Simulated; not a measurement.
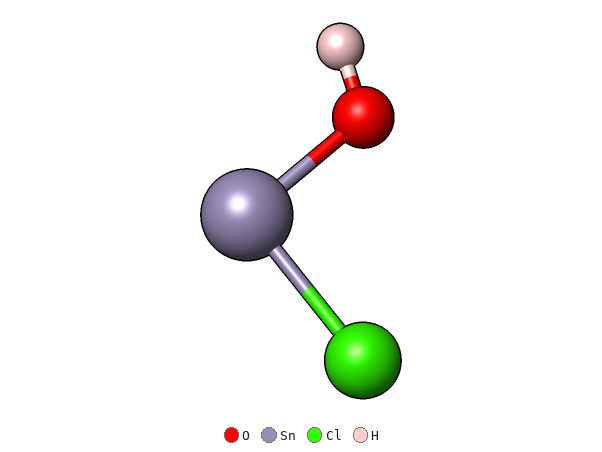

The picture shows the input geometry.

Input file:

```yaml
crystal:
  periodic: [false, false, false]
  atoms:
    - {symbol: O, position_ang: [-0.412691, 0.565476, -0.700561]}
    - {symbol: Sn, position_ang: [-0.288162, -0.630260, 0.864718]}
    - {symbol: Cl, position_ang: [2.059846, -0.846819, 0.738027]}
    - {symbol: H, position_ang: [-1.303393, 0.851304, -0.922483]}
basis:
  gaussian: {orbitals: def2-SVP}
hamiltonian: {xc: {name: r2SCAN}, dispersion: d3bj}
md: {timestep: 1 fs, n_steps: 20, ensemble: nve, temperature: 300, initial_velocities: maxwell_boltzmann, seed: 995}
```

Command:

```sh
dft run in.yaml --threads 4 --pin off --events-out ev --progress --plain --max-ram 10444MiB
```

What the program printed (its end):

```
mean field -20414.12572893 eV, -750.2052833468 hartree, gradient 9.4e-6 eV, S^2 0.000000; 1 other end points of the search recorded, 0 dependent functions left out
the calculation of the forces begins
reference -20414.12573727 eV, -750.2052836531 hartree; 24, 24 occupied and 39, 39 virtual orbitals, 687 factors
md step    20: t =    20.00 fs  T =    57.3 K  F+E_penalty+E_count = -20414.14661479 eV  E_kin = 0.014815 eV  conserved = -20414.13180012 eV  (29 SCF iters)
Total energy: -20414.14662312 eV, -750.2060511943 hartree
Atom 0 at    -0.452350     0.619256    -0.779785 Å, force     0.830066    -0.921104     1.052663 eV/Å
Atom 1 at    -0.278584    -0.636190     0.870546 Å, force    -0.806980     0.762951    -0.851366 eV/Å
Atom 2 at     2.047135    -0.853529     0.751358 Å, force     0.685232    -0.060993    -0.084561 eV/Å
Atom 3 at    -1.354854     0.932080    -0.820238 Å, force    -0.708318     0.219146    -0.116736 eV/Å
Dipole moment:    -0.722061    -0.079589     0.296538 e Å
```

Self-consistency was reached.

The run behind this (4 atoms in its input) took 15 s of wall time on 4 threads of Arm Neoverse V2. The host was shared, so the time is rough. The program was a development build.
